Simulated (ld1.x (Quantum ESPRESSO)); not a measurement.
# Br: generating and testing a TM potential

Task: generate the file, and judge it by its errors in other configurations, its logarithmic derivatives, its ghosts and its cutoff.

Method: ld1.x (Quantum ESPRESSO) 7.5, BLYP, scalar-relativistic.

### 1 The atom and the settings

Typed settings, in words:

| Quantity | Value |
| --- | --- |
| element | bromine (Br, Z = 35) |
| type | norm-conserving Troullier–Martins (Kleinman–Bylander form) |
| frozen core | [Ar] |
| valence charge | 17 |
| reference configuration | 3d10 4s1.5 4p5.5 |
| partial waves | 4s (bound): rc 1.50 bohr; 4p (bound): rc 1.45 bohr; 3d (bound): rc 1.15 bohr |
| local potential | the d channel |
| core correction | not asked for |

The nodes and maxima of the atom's own shells, from an earlier all-electron run, set the scale for the radii.

All-electron outer shells of the reference configuration (BLYP, scalar-relativistic, ld1.x):

| shell | level (eV) | outermost node (bohr) | outermost maximum (bohr) |
| --- | --- | --- | --- |
| 3s | -238.51 | 0.23 | 0.48 |
| 3p | -174.04 | 0.21 | 0.48 |
| 3d | -67.38 | – | 0.43 |
| 4s | -20.43 | 0.67 | 1.41 |
| 4p | -8.01 | 0.70 | 1.66 |

### 2 Generation

Br.in

```
 &input
   title='Br', zed=35., rel=1, dft='BLYP', iswitch=3,
   config='[Ar] 3d10 4s1.5 4p5.5',
   nld=3, rlderiv=1.65, eminld=-7.0, emaxld=5.0, deld=0.02
 /
 &inputp
   pseudotype=2, tm=.true., lloc=2,
   nlcc=.false.,
   file_pseudopw='Br.UPF', file_wfcaegen='ae.wfc', file_wfcncgen='nc.wfc', file_beta='beta', file_chi='chi'
 /
3
4S  1  0   1.50   0.00  1.50  1.50  0.0
4P  2  1   5.50   0.00  1.45  1.45  0.0
3D  3  2  10.00   0.00  1.15  1.15  0.0
 &test
   configts(1)='3d10 4s1.5 4p5.5'
 /
```

Run with:

```console
ld1.x < Br.in > Br.out
```

What the program wrote to Br.out (without the banner and most projector matrices):

```text
     Program LD1 v.7.5
     --------------------------- All-electron run ----------------------------

     Br
     scalar relativistic calculation

     atomic number is 35.00
     dft =BLYP   lsd =0 sic =0 latt =0  beta=0.20 tr2=1.0E-14
     Exchange-correlation= BLYP
                           (   1   3   1   3   0   0   0)
     mesh =1213 r(mesh) =  98.95369 a.u. xmin = -7.00 dx = 0.01250
     1 Ry =  13.60569312 eV, c = 137.03599908

     n l     nl                  e(Ry)          e(Ha)          e(eV)
     1 0     1S 1( 2.00)      -979.1504      -489.5752    -13322.0204
     2 0     2S 1( 2.00)      -127.4584       -63.7292     -1734.1594
     2 1     2P 1( 6.00)      -112.4438       -56.2219     -1529.8762
     3 0     3S 1( 2.00)       -17.5301        -8.7650      -238.5091
     3 1     3P 1( 6.00)       -12.7918        -6.3959      -174.0407
     3 2     3D 1(10.00)        -4.9520        -2.4760       -67.3758
     4 0     4S 1( 1.50)        -1.5018        -0.7509       -20.4336
     4 1     4P 1( 5.50)        -0.5885        -0.2943        -8.0075

     final scf error:  4.7E-15 reached in  29 iterations

     Etot =   -5213.250655 Ry,   -2606.625328 Ha,  -70929.888586 eV

     Ekin =    5326.295388 Ry,    2663.147694 Ha,   72467.940526 eV
     Encl =  -12568.132452 Ry,   -6284.066226 Ha, -170998.153276 eV
     Eh   =    2213.579966 Ry,    1106.789983 Ha,   30117.289726 eV
     Exc  =    -184.993557 Ry,     -92.496778 Ha,   -2516.965562 eV

     normalization and overlap integrals

     s(1S/1S) =  1.000000  <r> =   0.0427  <r2> =    0.0025  r(max) =   0.0279
     s(2S/2S) =  1.000000  <r> =   0.1896  <r2> =    0.0424  r(max) =   0.1584
     s(2P/2P) =  1.000000  <r> =   0.1654  <r2> =    0.0335  r(max) =   0.1280
     s(3S/3S) =  1.000000  <r> =   0.5516  <r2> =    0.3501  r(max) =   0.4817
     s(3P/3P) =  1.000000  <r> =   0.5642  <r2> =    0.3731  r(max) =   0.4817
     s(3D/3D) =  1.000000  <r> =   0.5904  <r2> =    0.4326  r(max) =   0.4305
     s(4S/4S) =  1.000000  <r> =   1.6634  <r2> =    3.1788  r(max) =   1.4115
     s(4P/4P) =  1.000000  <r> =   2.0930  <r2> =    5.1806  r(max) =   1.6606

     ------------------------ End of All-electron run ------------------------

     --------------------- Generating NC pseudopotential ---------------------

      Generating local pot.: lloc=2, matching radius rcloc =   1.1500

      Wfc   4S  rcut= 1.484  Using Troullier-Martins method

      Wfc   4P  rcut= 1.447  Using Troullier-Martins method

     ------------------- End of pseudopotential generation -------------------

     [... the all-electron block is printed once more ...]


     Computing logarithmic derivative in   1.65024
     Message from routine run_pseudo:
     Warning: convergence not achieved
     Computing logarithmic derivative in   1.65024
     Computing the partial wave expansion
     R is outside the sphere for l=    0 j= 0.00
     R is outside the sphere for l=    1 j= 0.00
       no projector for channel:   2

     ---------------------- Testing the pseudopotential ----------------------

     Br
     scalar relativistic calculation

     atomic number is 35.00   valence charge is 17.00
     dft =BLYP   lsd =0 sic =0 latt =0  beta=0.20 tr2=1.0E-14
     mesh =1213 r(mesh) =  98.95369 xmin = -7.00 dx = 0.01250

     n l     nl             e AE (Ry)        e PS (Ry)    De AE-PS (Ry)
     3 2     3D   1(10.00)       -4.95203       -4.95204        0.00001
     1 0     4S   1( 1.50)       -1.50184       -1.50186        0.00001
     2 1     4P   1( 5.50)       -0.58854       -0.58853       -0.00000

     eps = 9.9E-10  iter =201

     Etot =   -5213.250655 Ry,   -2606.625328 Ha,  -70929.888586 eV
     Etotps =  -292.883203 Ry,    -146.441601 Ha,   -3984.878974 eV

     Ekin =     312.485229 Ry,     156.242614 Ha,    4251.578129 eV
     Encl =    -828.370438 Ry,    -414.185219 Ha,  -11270.553972 eV
     Ehrt =     246.693611 Ry,     123.346805 Ha,    3356.437566 eV
     Ecxc =     -30.020297 Ry,     -15.010149 Ha,    -408.446949 eV
     Epseu=       6.328693 Ry,       3.164346 Ha,      86.106251 eV

     ---------------------- End of pseudopotential test ----------------------
```

Run time: 7.8 s. Hardware: 1 thread, shared host. This counts the later configuration tests of the new file too.

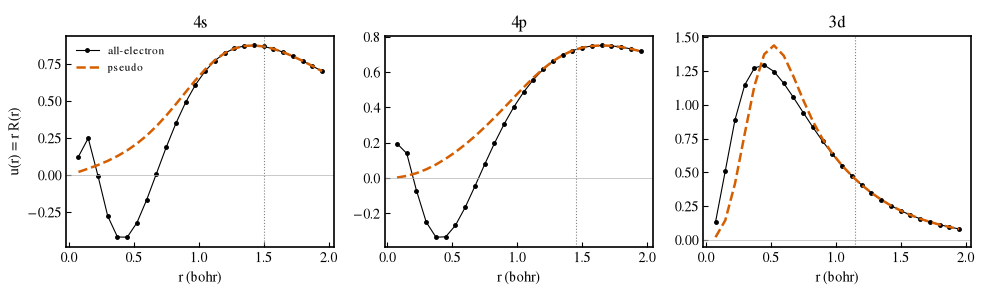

All-electron and pseudo partial waves (4s, 4p, 3d), with the matching radii dotted. The curves join 26 sampled radii, too few to resolve the innermost nodes.

### 3 Configuration tests

Br.test.in

```
 &input
   title='Br', zed=35., rel=1, dft='BLYP', iswitch=2,
   config='[Ar] 3d10 4s1.5 4p5.5'
 /
 &test
   file_pseudo='Br.UPF', nconf=8,
   configts(1)='3d10 4s1.5 4p5.5',
   configts(2)='3d10 4s2 4p5',
   configts(3)='3d10 4s2 4p4',
   configts(4)='3d10 4s2 4p3',
   configts(5)='3d9 4s2 4p6',
   configts(6)='3d10 4s2 4p2',
   configts(7)='3d10 4s2 4p4.5',
   configts(8)='3d10 4s2 4p5.3'
 /
```

Run with:

```console
ld1.x < Br.test.in > Br.test.out
```

Br.test.out, the pseudopotential blocks, each with the warnings that came before it:

```text
     Warning: convergence not achieved
     ---------------------- Testing the pseudopotential ----------------------

     Br
     scalar relativistic calculation

     atomic number is 35.00   valence charge is 17.00
     dft =BLYP   lsd =0 sic =0 latt =0  beta=0.20 tr2=1.0E-14
     mesh =1213 r(mesh) =  98.95369 xmin = -7.00 dx = 0.01250

     n l     nl             e AE (Ry)        e PS (Ry)    De AE-PS (Ry)
     3 2     3D   1(10.00)       -4.95203       -4.95204        0.00001
     1 0     4S   1( 1.50)       -1.50184       -1.50186        0.00001
     2 1     4P   1( 5.50)       -0.58854       -0.58853       -0.00000

     eps = 2.0E-10  iter =201

     Etot =   -5213.250655 Ry,   -2606.625328 Ha,  -70929.888586 eV
     Etotps =  -292.883203 Ry,    -146.441601 Ha,   -3984.878974 eV

     Ekin =     312.485229 Ry,     156.242614 Ha,    4251.578129 eV
     Encl =    -828.370438 Ry,    -414.185219 Ha,  -11270.553972 eV
     Ehrt =     246.693611 Ry,     123.346805 Ha,    3356.437566 eV
     Ecxc =     -30.020297 Ry,     -15.010149 Ha,    -408.446949 eV
     Epseu=       6.328693 Ry,       3.164346 Ha,      86.106251 eV

     ---------------------- End of pseudopotential test ----------------------

     Warning: convergence not achieved
     ---------------------- Testing the pseudopotential ----------------------

     Br
     [...]
     n l     nl             e AE (Ry)        e PS (Ry)    De AE-PS (Ry)
     3 2     3D   1(10.00)       -4.89527       -4.89385       -0.00142
     1 0     4S   1( 2.00)       -1.47221       -1.47229        0.00008
     2 1     4P   1( 5.00)       -0.56664       -0.56670        0.00007

     eps = 1.6E-10  iter =201

     Etot =   -5213.705352 Ry,   -2606.852676 Ha,  -70936.075059 eV
     Etotps =  -293.337943 Ry,    -146.668971 Ha,   -3991.066030 eV
     dEtot_ae =      -0.454697 Ry
     dEtot_ps =      -0.454740 Ry,   Delta E=       0.000043 Ry

     [...]
     ---------------------- End of pseudopotential test ----------------------

     Warning: convergence not achieved
     ---------------------- Testing the pseudopotential ----------------------

     Br
     [...]
     n l     nl             e AE (Ry)        e PS (Ry)    De AE-PS (Ry)
     3 2     3D   1(10.00)       -5.71684       -5.71044       -0.00639  !
     1 0     4S   1( 2.00)       -2.22540       -2.22493       -0.00046
     2 1     4P   1( 4.00)       -1.27283       -1.27254       -0.00028

     eps = 1.4E-09  iter =201

     Etot =   -5212.793958 Ry,   -2606.396979 Ha,  -70923.674907 eV
     Etotps =  -292.426445 Ry,    -146.213223 Ha,   -3978.664475 eV
     dEtot_ae =       0.456697 Ry
     dEtot_ps =       0.456757 Ry,   Delta E=      -0.000060 Ry

     [...]
     ---------------------- End of pseudopotential test ----------------------

     Warning: convergence not achieved
     ---------------------- Testing the pseudopotential ----------------------

     Br
     [...]
     n l     nl             e AE (Ry)        e PS (Ry)    De AE-PS (Ry)
     3 2     3D   1(10.00)       -6.66203       -6.64674       -0.01529  !
     1 0     4S   1( 2.00)       -3.06749       -3.06581       -0.00168
     2 1     4P   1( 3.00)       -2.06507       -2.06381       -0.00125

     eps = 3.5E-10  iter =201

     Etot =   -5211.131620 Ry,   -2605.565810 Ha,  -70901.057647 eV
     Etotps =  -290.764522 Ry,    -145.382261 Ha,   -3956.052859 eV
     dEtot_ae =       2.119035 Ry
     dEtot_ps =       2.118680 Ry,   Delta E=       0.000355 Ry

     [...]
     ---------------------- End of pseudopotential test ----------------------

     Warning: convergence not achieved
     ---------------------- Testing the pseudopotential ----------------------

     Br
     [...]
     n l     nl             e AE (Ry)        e PS (Ry)    De AE-PS (Ry)
     3 2     3D   1( 9.00)       -5.80333       -5.87358        0.07025  !
     1 0     4S   1( 2.00)       -1.63514       -1.63672        0.00158
     2 1     4P   1( 6.00)       -0.66179       -0.65772       -0.00407

     eps = 1.5E-09  iter =201

     Etot =   -5208.974781 Ry,   -2604.487391 Ha,  -70871.712361 eV
     Etotps =  -288.568918 Ry,    -144.284459 Ha,   -3926.180138 eV
     dEtot_ae =       4.275874 Ry
     dEtot_ps =       4.314285 Ry,   Delta E=      -0.038411 Ry

     [...]
     ---------------------- End of pseudopotential test ----------------------

     Warning: convergence not achieved
     ---------------------- Testing the pseudopotential ----------------------

     Br
     [...]
     n l     nl             e AE (Ry)        e PS (Ry)    De AE-PS (Ry)
     3 2     3D   1(10.00)       -7.71077       -7.68202       -0.02875  !
     1 0     4S   1( 2.00)       -3.97965       -3.97578       -0.00387
     2 1     4P   1( 2.00)       -2.92633       -2.92312       -0.00321

     eps = 1.1E-09  iter =201

     Etot =   -5208.641566 Ry,   -2604.320783 Ha,  -70867.178738 eV
     Etotps =  -288.276181 Ry,    -144.138090 Ha,   -3922.197248 eV
     dEtot_ae =       4.609089 Ry
     dEtot_ps =       4.607022 Ry,   Delta E=       0.002067 Ry

     [...]
     ---------------------- End of pseudopotential test ----------------------

     Warning: convergence not achieved
     ---------------------- Testing the pseudopotential ----------------------

     Br
     [...]
     n l     nl             e AE (Ry)        e PS (Ry)    De AE-PS (Ry)
     3 2     3D   1(10.00)       -5.28883       -5.28537       -0.00346
     1 0     4S   1( 2.00)       -1.83602       -1.83589       -0.00012
     2 1     4P   1( 4.50)       -0.90748       -0.90743       -0.00005

     eps = 1.5E-10  iter =201

     Etot =   -5213.338002 Ry,   -2606.669001 Ha,  -70931.077001 eV
     Etotps =  -292.970505 Ry,    -146.485253 Ha,   -3986.066789 eV
     dEtot_ae =      -0.087347 Ry
     dEtot_ps =      -0.087303 Ry,   Delta E=      -0.000044 Ry

     [...]
     ---------------------- End of pseudopotential test ----------------------

     Warning: convergence not achieved
     ---------------------- Testing the pseudopotential ----------------------

     Br
     [...]
     n l     nl             e AE (Ry)        e PS (Ry)    De AE-PS (Ry)
     3 2     3D   1(10.00)       -4.67800       -4.67740       -0.00060
     1 0     4S   1( 2.00)       -1.26844       -1.26858        0.00014
     2 1     4P   1( 5.30)       -0.37584       -0.37593        0.00009

     eps = 7.3E-10  iter =201

     Etot =   -5213.846427 Ry,   -2606.923214 Ha,  -70937.994478 eV
     Etotps =  -293.479060 Ry,    -146.739530 Ha,   -3992.986030 eV
     dEtot_ae =      -0.595772 Ry
     dEtot_ps =      -0.595858 Ry,   Delta E=       0.000086 Ry

     [...]
     ---------------------- End of pseudopotential test ----------------------
```

Energies count from the reference configuration 3d10 4s1.5 4p5.5; the error is all-electron less pseudo. A star marks tests that logged a warning.

| valence configuration | charge | ΔE all-electron (eV) | error AE − PS (meV) |
| --- | --- | --- | --- |
| 3d10 4s2 4p5 * | 0 | -6.186 | +0.6 |
| 3d10 4s2 4p4 * | +1 | 6.214 | -0.8 |
| 3d10 4s2 4p3 * | +2 | 28.831 | +4.8 |
| 3d9 4s2 4p6 * | 0 | 58.176 | -523 |
| 3d10 4s2 4p2 * | +3 | 62.710 | +28 |
| 3d10 4s2 4p4.5 * | +0.5 | -1.188 | -0.6 |
| 3d10 4s2 4p5.3 * | -0.3 | -8.106 | +1.2 |

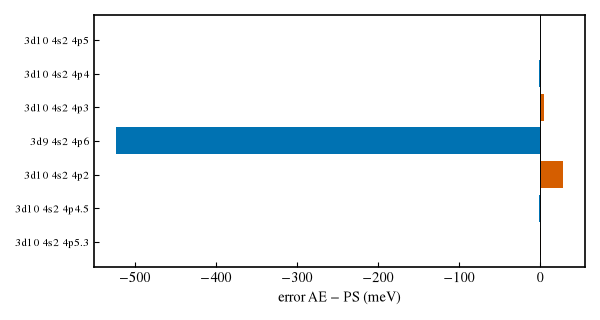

Error of the potential in each test configuration.

### 4 Scattering by logarithmic derivatives

Taken from the files of the generation run. The phase is arctan(r·u′/u) with u = r·R, unwrapped, with energies in Ry. A pole is an energy at which the radial function vanishes at the test radius. The pseudo phase is shifted by a multiple of π to meet the all-electron one at the reference energy. Levels narrower than the energy grid can be missing from the poles. The last column is the largest difference on the grid between −1 and +1 Ry.

| channel | radius (bohr) | reference (Ry) | poles AE | poles PS | window around the reference with phases within 0.05 rad (Ry) | largest difference near zero (rad) |
| --- | --- | --- | --- | --- | --- | --- |
| s | 1.65 | -1.50 | 2.91 | 2.53 | below 4.3 | 0.009 |
| p | 1.65 | -0.59 | 4.94 | 4.71 | the whole range | 0.003 |
| d | 1.65 | -4.95 | -4.84 | -4.84 | below 0.0 | 0.107 |

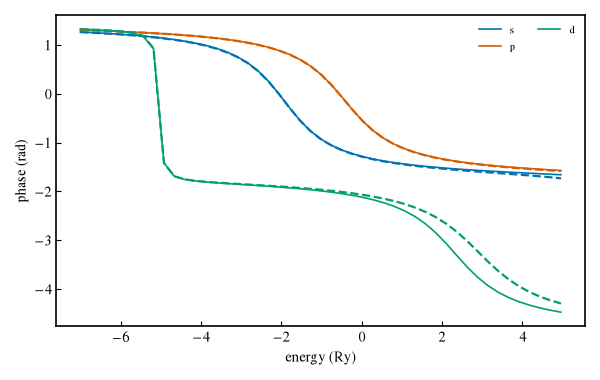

All-electron (solid) and pseudo (dashed) phases against energy.

### 5 Cutoff and ghost test in a Bessel basis

A separate test, outside the generator: the pseudo-atom's Hamiltonian at the reference potential is diagonalised in spherical Bessel functions j_l(qr) that vanish at 20 bohr, with q² up to the cutoff.

All-electron valence levels (Ry): 4s -1.5018, 4p -0.5885, 3d -4.9520. The lowest levels of each channel (Ry) by cutoff; the last column sums, over occupied levels, occupation times the distance from the level at 400 Ry. A positive value at high cutoff is not a bound level.

| cutoff (Ry) | s #1 | s #2 | p #1 | p #2 | d #1 | f #1 | Σ f·Δε (mRy) |
| --- | --- | --- | --- | --- | --- | --- | --- |
| 8 | -1.5148 | -0.0649 | -0.5756 | 0.0243 | 0.0647 | 0.1159 | 50257.1 |
| 25 | -8.4356 | -1.4852 | -0.5870 | 0.0239 | 0.0594 | 0.1159 | 50147.0 |
| 50 | -24.2557 | -1.5004 | -0.9889 | -0.5870 | -0.4010 | 0.1159 | 45520.1 |
| 100 | -31.6254 | -1.5018 | -8.2941 | -0.5885 | -3.7405 | 0.1159 | 12114.9 |
| 180 | -32.2885 | -1.5019 | -10.0424 | -0.5885 | -4.9344 | 0.1159 | 175.6 |
| 260 | -32.2936 | -1.5019 | -10.0555 | -0.5885 | -4.9511 | 0.1159 | 8.7 |
| 400 | -32.2961 | -1.5019 | -10.0575 | -0.5885 | -4.9519 | 0.1159 | 0.0 |

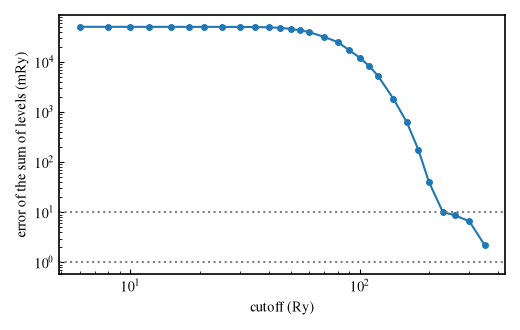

Occupation-weighted error of the valence levels against the cutoff; the dotted lines mark 10 and 1 mRy.

The sum stays within 10 mRy from 260 Ry and within 1 mRy only somewhere over 300 Ry. The sum leaves out empty levels, which can need more. Ghost test: ghost states, bound below the all-electron valence or empty levels of the same l: s at -439.4 eV, p at -136.8 eV.

### 6 Summary of results

| quantity | value |
| --- | --- |
| cutoffs for 10 and 1 mRy, occupied levels | 260 Ry and over 300 Ry |
| bound ghosts | s at -439.41 eV, p at -136.84 eV |
| largest test error (AE − PS) | -523 meV, for 3d9 4s2 4p6 (one of 8 tests with a warning) |
| largest phase difference near zero energy, channels read | 0.107 rad |

What this shows: It has a bound ghost (s, p), a state that the atom doesn't have, and that rules the file out. By total energies transferability is poor: the largest error is 523 meV on 58.2 eV, for 3d9 4s2 4p6. That test lies far up in energy; among those under 40 eV, nearer to bonding, the largest error is 4.8 meV. The potential is very hard: the looser tolerance needs 260 Ry. The tighter tolerance needs over 300 Ry, and converged work needs a cutoff nearer that. The slowest occupied level is 3d: taken alone it needs 260 Ry to come within 1 mRy, against 55 Ry for 4s. Near zero energy the largest phase difference among the channels read is 0.11 rad, in the d channel. All of this concerns the isolated atom, not yet a solid.
